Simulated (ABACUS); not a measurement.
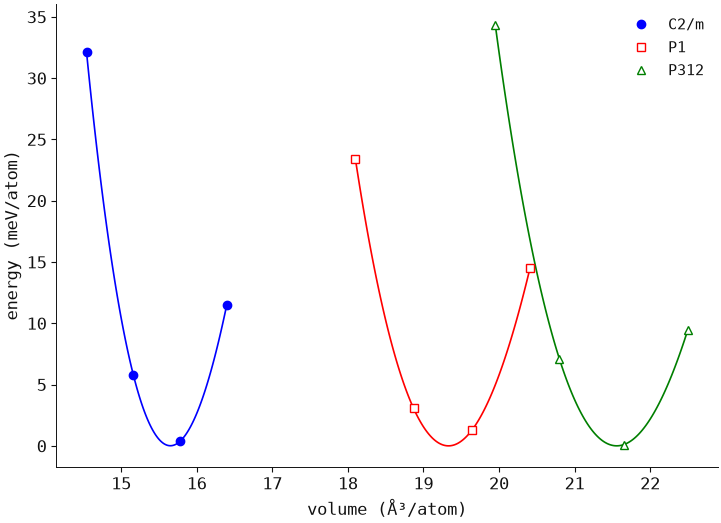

The figure shows the energy against volume, with one curve for each structure, for HfIn₄SiO₆. Each energy curve has its own zero, so the curves don't rank the structures.

Computed with ABACUS 3.10.1: DFT in plane waves or numerical atomic orbitals with pseudopotentials, no spin polarisation; energies at scaled volumes of the given cell, shape and fractions fixed, counted from the fit's minimum, third-order Birch-Murnaghan fit. Level: PBE.

- occupations: Fermi–Dirac
- smearing width: 0.05 eV

Settings that differ: C2/m: density cutoff 5440 eV, wave cutoff 1360 eV, k mesh 4×4×4, potentials PseudoDojo-NC-SR-0.5-PBE-standard; P1: density cutoff 5440 eV, wave cutoff 1360 eV, k mesh 4×4×3, potentials PseudoDojo-NC-SR-0.4.1-PBE-standard; P312: density cutoff 7180 eV, wave cutoff 1800 eV, k mesh 4×4×2, potentials PseudoDojo-NC-SR-0.5-PBE-stringent.

### Order the curves by fitted equilibrium volume, smallest first.

C2/m 15.651, P1 19.331, P312 21.557 Å³/atom.

### Order the curves by fitted bulk modulus, smallest first.

P312 79.8, P1 85.0, C2/m 113.4 GPa.

Limits of the calculation: home made orbitals; shape and atomic fractions are frozen while scaling, which makes layered, chain and framework solids too stiff.

Run times: 14 of the runs behind this (PBE equation of state; inputs of 12 atoms) took 34 s to 5.2 min of wall time each (median 74 s), on 4 to 8 MPI ranks of various AMD EPYC and Intel Xeon processors. Launch command of the longest: `OMP_NUM_THREADS=1 mpirun -np 4 abacus > log`. The hosts were shared with other jobs.
